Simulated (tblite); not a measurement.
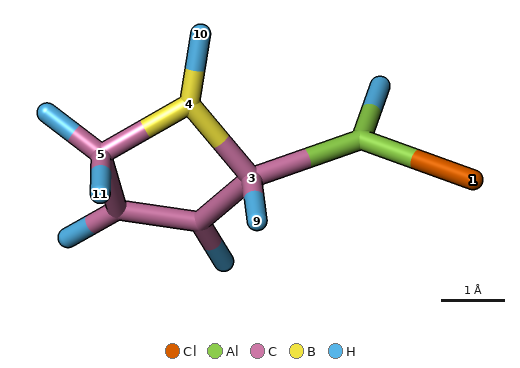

Fig. 1: The starting structure (stick view, seen at a tilt; atoms are numbered from 1 in the order of the input). Sticks mark near contacts. Bond lengths as drawn: Al–C 1.95 Å, Al–Cl 2.23 Å, Al–H 1.58 Å, B–C 1.60 to 1.62 Å, B–H 1.15 Å, C–C 1.33 to 1.49 Å and C–H 1.09 to 1.12 Å.

Geometry relaxation, with input and output: C$_{4}$H$_{7}$AlBCl (part 1 of 4)

- system: C$_{4}$H$_{7}$AlBCl
- method: GFN2-xTB geometry optimisation, gas phase (tblite 0.8.0)

It belongs to a series of runs on one base structure; here: BH inserted into a C-C bond.

**The input**
```
{"job": {"kind": "relax", "xc": "GFN2-xTB", "basis": "xTB"}, "charge": 0, "multiplicity": 1}
Cl     3.673500     2.084100    -0.233600
Al     2.403600     0.251000    -0.355300
C      0.507600     0.468000     0.058100
B     -0.470600     0.136300    -1.159800
C     -1.837700    -0.113000    -0.326000
C     -1.299800    -0.766800     0.904700
C     -0.027700    -0.432300     1.092300
H      3.156500    -1.094300    -0.701300
H      0.264300     1.515200     0.384000
H     -0.285700     0.017000    -2.287100
H     -2.183200     0.906200    -0.060300
H     -2.562300    -0.723500    -0.865800
H     -1.883600    -1.424900     1.570200
H      0.544300    -0.823500     1.957700
```

The first line tells a small driver script what to run in tblite; the rest is the geometry in Å.

Run on 1 CPU thread, shared host.

Launched with:
```bash
OMP_NUM_THREADS=1 python <driver script> task.json out
```

**Output**
```
step      E/eV     max force
  0    -516.22344    2.718
  1    -516.49891    2.025
  2    -516.67833    0.860
  3    -516.72047    0.627
  4    -516.75654    0.532
  5    -516.78137    0.582
  6    -516.80678    0.559
  7    -516.82470    0.325
  8    -516.84222    0.366
  9    -516.86298    0.421
 10    -516.88539    0.490
 11    -516.90663    0.391
 12    -516.93011    0.455
 13    -516.95732    0.501
 14    -516.98491    0.478
 15    -517.00997    0.473
 16    -517.03440    0.380
 17    -517.06080    0.514
 18    -517.08726    0.515
 19    -517.10850    0.326
 20    -517.12157    0.223
 21    -517.13059    0.237
 22    -517.13861    0.270
 23    -517.14508    0.268
 24    -517.14992    0.234
 25    -517.15588    0.228
 26    -517.16448    0.319
 27    -517.17192    0.309
 28    -517.17830    0.193
 29    -517.18332    0.213
 30    -517.18868    0.217
 31    -517.19658    0.351
 32    -517.20797    0.404
 33    -517.22103    0.317
 34    -517.23220    0.274
 35    -517.23960    0.213
 36    -517.24502    0.209
 37    -517.25057    0.256
 38    -517.25800    0.342
 39    -517.26705    0.285
 40    -517.28634    0.343
 41    -517.29599    0.332
 42    -517.31663    0.312
 43    -517.32975    0.268
 44    -517.33621    0.486
 45    -517.34904    0.280
 46    -517.35925    0.244
 47    -517.39213    0.348
 48    -517.40239    0.337
 49    -517.41255    0.323
 50    -517.41998    0.260
 51    -517.42542    0.297
 52    -517.43227    0.346
 53    -517.43917    0.251
 54    -517.45122    0.341
 55    -517.45718    0.285
 56    -517.46667    0.241
 57    -517.47319    0.211
 58    -517.47585    0.259
 59    -517.47989    0.196
 60    -517.48338    0.144
 61    -517.48853    0.135
 62    -517.49142    0.134
 63    -517.49411    0.130
 64    -517.49689    0.141
 65    -517.49947    0.145
 66    -517.50176    0.139
 67    -517.50355    0.103
 68    -517.50509    0.086
 69    -517.50672    0.103
 70    -517.50822    0.101
 71    -517.50937    0.070
 72    -517.51022    0.084
 73    -517.51106    0.086
 74    -517.51204    0.081
 75    -517.51309    0.102
 76    -517.51406    0.092
 77    -517.51499    0.083
 78    -517.51595    0.086
 79    -517.51703    0.098
 80    -517.51824    0.103
 81    -517.51943    0.113
 82    -517.52054    0.107
 83    -517.52155    0.080
 84    -517.52250    0.074
 85    -517.52328    0.068
 86    -517.52406    0.069
 87    -517.52477    0.058
 88    -517.52543    0.058
 89    -517.52602    0.062
 90    -517.52658    0.059
 91    -517.52711    0.050
 92    -517.52763    0.048
 93    -517.52811    0.050
 94    -517.52859    0.060
 95    -517.52910    0.053
 96    -517.52962    0.046
 97    -517.53010    0.051
 98    -517.53051    0.048
 99    -517.53098    0.072
100    -517.53181    0.106
101    -517.53349    0.151
102    -517.53663    0.206
103    -517.54065    0.230
104    -517.54525    0.144
105    -517.54761    0.099
106    -517.54819    0.060
107    -517.54850    0.050
108    -517.54879    0.047
109    -517.54932    0.070
110    -517.54977    0.063
111    -517.55015    0.034
112    -517.55030    0.034
113    -517.55040    0.028
114    -517.55049    0.030
115    -517.55056    0.020
116    -517.55060    0.015
117    -517.55063    0.015
118    -517.55068    0.023
119    -517.55073    0.025
120    -517.55076    0.013
121    -517.55077    0.011
122    -517.55078    0.009
```

**Trajectory as extended XYZ (Å, eV, eV/Å), 57 of the 123 frames kept, from step=0 to step=122**
```
14
Properties=species:S:1:pos:R:3:forces:R:3 step=0 energy=-516.22344
Cl    3.6735    2.0841   -0.2336   -1.0940  -1.7290  -0.1960
Al    2.4036    0.2510   -0.3553    2.1810   1.6040   0.2450
C     0.5076    0.4680    0.0581    0.5550   0.6880  -0.9680
B    -0.4706    0.1363   -1.1598   -1.0260   0.3660   1.2630
C    -1.8377   -0.1130   -0.3260    0.5210  -0.1680  -1.2150
C    -1.2998   -0.7668    0.9047   -0.0580  -0.3650   0.6950
C    -0.0277   -0.4323    1.0923   -0.5080  -1.3550   1.8010
H     3.1565   -1.0943   -0.7013   -0.2960   0.3480   0.0550
H     0.2643    1.5152    0.3840    0.4140  -0.3020  -0.2420
H    -0.2857    0.0170   -2.2871    0.1010   0.1220  -0.4280
H    -2.1832    0.9062   -0.0603   -0.5030  -0.6150  -0.2190
H    -2.5623   -0.7235   -0.8658   -0.3960   0.3740   0.3600
H    -1.8836   -1.4249    1.5702    0.2910   0.5440  -0.5380
H     0.5443   -0.8235    1.9577   -0.1830   0.4880  -0.6130
14
Properties=species:S:1:pos:R:3:forces:R:3 step=2 energy=-516.67833
Cl    3.6297    2.0129   -0.2417   -0.0850  -0.3590  -0.0880
Al    2.4878    0.3159   -0.3444    0.2300   0.1190   0.1860
C     0.5259    0.4757    0.0369    0.2620  -0.6020   0.2660
B    -0.5011    0.1511   -1.1297    0.4070   0.2350  -0.4960
C    -1.8201   -0.1220   -0.3562   -0.3500  -0.2860   0.3750
C    -1.3050   -0.7731    0.9173    0.1340   0.2910  -0.3940
C    -0.0401   -0.4602    1.1314    0.1030   0.5410  -0.6610
H     3.1444   -1.0780   -0.6986   -0.1520   0.3980   0.0730
H     0.2818    1.5053    0.3755    0.3290  -0.0790  -0.0770
H    -0.2844    0.0243   -2.2915   -0.1220   0.2480   0.4120
H    -2.2044    0.8778   -0.0706   -0.3530  -0.4660  -0.1840
H    -2.5815   -0.7103   -0.8532   -0.3490   0.0780   0.0930
H    -1.8799   -1.4095    1.5544   -0.3760  -0.1010   0.0770
H     0.5460   -0.8102    1.9483    0.3220  -0.0170   0.4170
14
Properties=species:S:1:pos:R:3:forces:R:3 step=4 energy=-516.75654
Cl    3.6230    1.9903   -0.2471    0.3390   0.2770  -0.0410
Al    2.5089    0.3257   -0.3336   -0.3220  -0.4000   0.1390
C     0.5426    0.4557    0.0394    0.1400  -0.0880  -0.0830
B    -0.4934    0.1642   -1.1373   -0.0350   0.0610   0.2240
C    -1.8276   -0.1347   -0.3523    0.0700  -0.0710  -0.1630
C    -1.3046   -0.7676    0.9089    0.3440  -0.0130   0.1550
C    -0.0329   -0.4488    1.1218   -0.1460  -0.1320   0.0620
H     3.1353   -1.0562   -0.6947   -0.0270   0.2200   0.0400
H     0.3021    1.4976    0.3692    0.3660  -0.1840  -0.1230
H    -0.2888    0.0378   -2.2787   -0.0250   0.2490  -0.0610
H    -2.2264    0.8525   -0.0804   -0.3490  -0.1360  -0.0540
H    -2.6023   -0.7056   -0.8466   -0.2360  -0.0870   0.0270
H    -1.8926   -1.4067    1.5510   -0.0890   0.1320  -0.0860
H     0.5560   -0.8047    1.9583   -0.0300   0.1720  -0.0360
14
Properties=species:S:1:pos:R:3:forces:R:3 step=7 energy=-516.82470
Cl    3.6460    1.9843   -0.2581    0.1220   0.0150  -0.0080
Al    2.5087    0.3124   -0.3061    0.0520   0.2120   0.0180
C     0.5666    0.4236    0.0330   -0.2700  -0.0100  -0.0740
B    -0.4924    0.1823   -1.1268   -0.2120  -0.1130  -0.0350
C    -1.8311   -0.1560   -0.3620   -0.0590   0.0400  -0.0070
C    -1.2924   -0.7672    0.9093   -0.1710  -0.0480  -0.0130
C    -0.0250   -0.4487    1.1237   -0.0930  -0.1450   0.1240
H     3.1271   -1.0168   -0.6876    0.2040  -0.2500  -0.0380
H     0.3672    1.4712    0.3493    0.2540   0.0320  -0.0250
H    -0.2965    0.0840   -2.2715   -0.0120   0.2970  -0.1070
H    -2.2874    0.8092   -0.0961   -0.0750   0.0010   0.0500
H    -2.6425   -0.7121   -0.8350    0.2500  -0.2060   0.0120
H    -1.9129   -1.3872    1.5387    0.0420   0.0930   0.0470
H     0.5638   -0.7795    1.9671   -0.0330   0.0820   0.0580
14
Properties=species:S:1:pos:R:3:forces:R:3 step=9 energy=-516.86298
Cl    3.6743    1.9859   -0.2652   -0.0410  -0.1520   0.0240
Al    2.5089    0.3176   -0.2885    0.2440   0.1200  -0.1560
C     0.5582    0.4023    0.0230   -0.0800  -0.1790   0.1160
B    -0.5102    0.1835   -1.1234    0.0060   0.0380  -0.3680
C    -1.8385   -0.1658   -0.3681   -0.1930  -0.0280   0.2520
C    -1.2963   -0.7700    0.9091   -0.1840   0.0950  -0.1110
C    -0.0305   -0.4606    1.1337   -0.0320   0.2840  -0.3090
H     3.1409   -1.0141   -0.6862    0.1650  -0.1150   0.0280
H     0.4306    1.4576    0.3348    0.0570   0.1340   0.0480
H    -0.3027    0.1404   -2.2774   -0.1000   0.2750   0.0700
H    -2.3320    0.7838   -0.1008    0.0730  -0.0210   0.0380
H    -2.6448   -0.7367   -0.8279    0.2420  -0.2740  -0.0800
H    -1.9232   -1.3678    1.5369   -0.1500  -0.1290   0.2500
H     0.5647   -0.7566    1.9779   -0.0070  -0.0480   0.1980
14
Properties=species:S:1:pos:R:3:forces:R:3 step=11 energy=-516.90663
Cl    3.7109    1.9810   -0.2723   -0.1110  -0.1700   0.0500
Al    2.5224    0.3261   -0.2783    0.1400  -0.2230  -0.2890
C     0.5447    0.3709    0.0119    0.2450   0.0610   0.0200
B    -0.5359    0.1890   -1.1344    0.1480   0.2330  -0.0540
C    -1.8576   -0.1800   -0.3661   -0.0170  -0.1060   0.0710
C    -1.3112   -0.7704    0.9095   -0.0520   0.0750   0.1470
C    -0.0428   -0.4641    1.1365    0.0030   0.3360  -0.1700
H     3.1715   -1.0181   -0.6816    0.0970   0.0920   0.1030
H     0.5175    1.4453    0.3177   -0.1390  -0.0590   0.0070
H    -0.3183    0.2346   -2.2853   -0.1860   0.2100   0.0740
H    -2.3856    0.7514   -0.1035    0.1020  -0.0340  -0.0080
H    -2.6307   -0.7901   -0.8251    0.1040  -0.2490  -0.1350
H    -1.9447   -1.3491    1.5508   -0.1180  -0.1260   0.2280
H     0.5591   -0.7270    1.9983   -0.2150  -0.0420  -0.0440
14
Properties=species:S:1:pos:R:3:forces:R:3 step=13 energy=-516.95732
Cl    3.7393    1.9630   -0.2744   -0.0740  -0.0660   0.0410
Al    2.5472    0.3190   -0.2946   -0.1630  -0.4070  -0.2170
C     0.5450    0.3489   -0.0011    0.2190   0.2370  -0.1630
B    -0.5544    0.2109   -1.1466    0.0900   0.2110   0.4450
C    -1.8771   -0.2016   -0.3607    0.2570  -0.1380  -0.2500
C    -1.3326   -0.7652    0.9237    0.1210   0.0380   0.2260
C    -0.0595   -0.4453    1.1316   -0.0510  -0.0030   0.2640
H     3.2156   -1.0224   -0.6695    0.0890   0.0920   0.0830
H     0.5925    1.4300    0.3017   -0.2240  -0.1510  -0.0500
H    -0.3501    0.3502   -2.2906   -0.2230   0.1570   0.0650
H    -2.4285    0.7184   -0.1057    0.0100  -0.1420  -0.1290
H    -2.5990   -0.8676   -0.8340    0.0580   0.0000  -0.0480
H    -1.9718   -1.3387    1.5846    0.1700   0.1250  -0.0170
H     0.5326   -0.7001    2.0133   -0.2790   0.0470  -0.2480
14
Properties=species:S:1:pos:R:3:forces:R:3 step=15 energy=-517.00997
Cl    3.7519    1.9358   -0.2720   -0.0970  -0.0700   0.0040
Al    2.5632    0.2877   -0.3303   -0.2990  -0.1290  -0.0040
C     0.5585    0.3413   -0.0160   -0.1400   0.0510   0.0160
B    -0.5601    0.2464   -1.1389   -0.0750   0.0170   0.2890
C    -1.8797   -0.2301   -0.3638    0.2780  -0.0080  -0.1880
C    -1.3474   -0.7536    0.9451    0.1220   0.0160  -0.1070
C    -0.0758   -0.4168    1.1322    0.0200  -0.2040   0.2190
H     3.2636   -1.0236   -0.6526    0.1500  -0.1570  -0.0170
H     0.6342    1.4123    0.2874   -0.1480   0.0410  -0.0380
H    -0.3973    0.4627   -2.2835   -0.1980   0.1170   0.2030
H    -2.4576    0.6792   -0.1174   -0.0550  -0.2490  -0.2490
H    -2.5607   -0.9374   -0.8480    0.0990   0.1940   0.0290
H    -1.9854   -1.3261    1.6197    0.3270   0.2990  -0.1660
H     0.4917   -0.6783    2.0159    0.0170   0.0830   0.0110
14
Properties=species:S:1:pos:R:3:forces:R:3 step=17 energy=-517.06080
Cl    3.7513    1.9038   -0.2702   -0.1870  -0.1600  -0.0350
Al    2.5551    0.2501   -0.3597   -0.0930   0.1260   0.1270
C     0.5637    0.3355   -0.0224   -0.2710  -0.0850   0.2780
B    -0.5658    0.2804   -1.1158   -0.0880  -0.0790  -0.2990
C    -1.8626   -0.2560   -0.3772   -0.0840   0.0820   0.1230
C    -1.3484   -0.7410    0.9516    0.0700  -0.0030  -0.3540
C    -0.0834   -0.4017    1.1411    0.2060  -0.0430  -0.1900
H     3.3121   -1.0321   -0.6388    0.1030  -0.2560  -0.0610
H     0.6557    1.4004    0.2727   -0.0510   0.1940   0.0250
H    -0.4530    0.5638   -2.2567   -0.1100   0.0980   0.2980
H    -2.4870    0.6251   -0.1487   -0.0550  -0.1220  -0.2270
H    -2.5258   -0.9788   -0.8583    0.1400   0.0820  -0.0500
H    -1.9751   -1.2947    1.6370    0.0950   0.1400  -0.0300
H     0.4626   -0.6552    2.0231    0.3250   0.0270   0.3970
14
Properties=species:S:1:pos:R:3:forces:R:3 step=20 energy=-517.12157
Cl    3.7399    1.8448   -0.2748   -0.1260  -0.0270  -0.0540
Al    2.5401    0.2007   -0.3817    0.1190  -0.1420   0.1250
C     0.5496    0.3268   -0.0177    0.0960   0.1470  -0.0790
B    -0.5885    0.3209   -1.1053    0.0540  -0.1060  -0.0660
C    -1.8535   -0.2873   -0.3924   -0.1210   0.0130   0.0370
C    -1.3385   -0.7299    0.9391    0.0710  -0.0620   0.0950
C    -0.0749   -0.3949    1.1496    0.1000   0.0350  -0.0300
H     3.3894   -1.0649   -0.6241   -0.1860  -0.0360  -0.0210
H     0.7022    1.3948    0.2504   -0.0520   0.0940   0.0930
H    -0.5431    0.7387   -2.1962    0.0360   0.0950   0.0420
H    -2.5531    0.5354   -0.2157   -0.1320   0.1420  -0.0290
H    -2.4616   -1.0459   -0.8806    0.1110  -0.1380  -0.1270
H    -1.9592   -1.2322    1.6593   -0.1200  -0.0840   0.0250
H     0.4504   -0.6075    2.0681    0.1500   0.0700  -0.0110
14
Properties=species:S:1:pos:R:3:forces:R:3 step=22 energy=-517.13861
Cl    3.7230    1.8267   -0.2793   -0.0190   0.0780  -0.0430
Al    2.5430    0.1777   -0.3798   -0.0210  -0.1430   0.1030
C     0.5489    0.3388   -0.0193    0.1290   0.0250  -0.1110
B    -0.5914    0.3220   -1.1094    0.0110  -0.0130   0.2280
C    -1.8591   -0.2918   -0.3926    0.1240  -0.0480  -0.0450
C    -1.3306   -0.7314    0.9402   -0.0100   0.0280   0.1380
C    -0.0645   -0.3915    1.1491   -0.0870   0.0080   0.0900
H     3.3970   -1.0829   -0.6229   -0.1950  -0.0640  -0.0130
H     0.7024    1.4047    0.2537   -0.0400   0.0620   0.0640
H    -0.5648    0.7882   -2.1748    0.0600   0.0840  -0.1060
H    -2.5744    0.5244   -0.2368   -0.0780  -0.0080   0.0140
H    -2.4305   -1.0718   -0.8976    0.0840  -0.0440  -0.0100
H    -1.9599   -1.2223    1.6673    0.0040  -0.0560  -0.0590
H     0.4603   -0.5913    2.0800    0.0380   0.0910  -0.2510
14
Properties=species:S:1:pos:R:3:forces:R:3 step=24 energy=-517.14992
Cl    3.6970    1.8212   -0.2852    0.0290   0.0540  -0.0300
Al    2.5424    0.1537   -0.3677   -0.0890   0.1050   0.0690
C     0.5577    0.3571   -0.0207   -0.0620  -0.1570   0.0930
B    -0.5851    0.3171   -1.1046   -0.0150   0.1530   0.1760
C    -1.8559   -0.2910   -0.3913    0.1910  -0.0160   0.0220
C    -1.3221   -0.7311    0.9459   -0.0800   0.1050  -0.0350
C    -0.0558   -0.3864    1.1481   -0.1300   0.0410  -0.0210
H     3.3746   -1.1029   -0.6264   -0.1110  -0.1850  -0.0140
H     0.6754    1.4230    0.2677    0.0300   0.0220  -0.0050
H    -0.5674    0.7985   -2.1609    0.0660   0.0780  -0.1890
H    -2.5799    0.5273   -0.2497    0.0280  -0.1800   0.0280
H    -2.4049   -1.0776   -0.9115    0.0340  -0.0270   0.0670
H    -1.9572   -1.2276    1.6646    0.0630  -0.0420  -0.0300
H     0.4804   -0.5818    2.0695    0.0460   0.0490  -0.1300
```

The GFN2-xTB geometry optimisation behind this (14 atoms in its input) took 1.6 s of wall time on one thread of Arm Neoverse N1, with a peak memory of 0.18 GiB. The machine was shared with other jobs, which can slow a run.
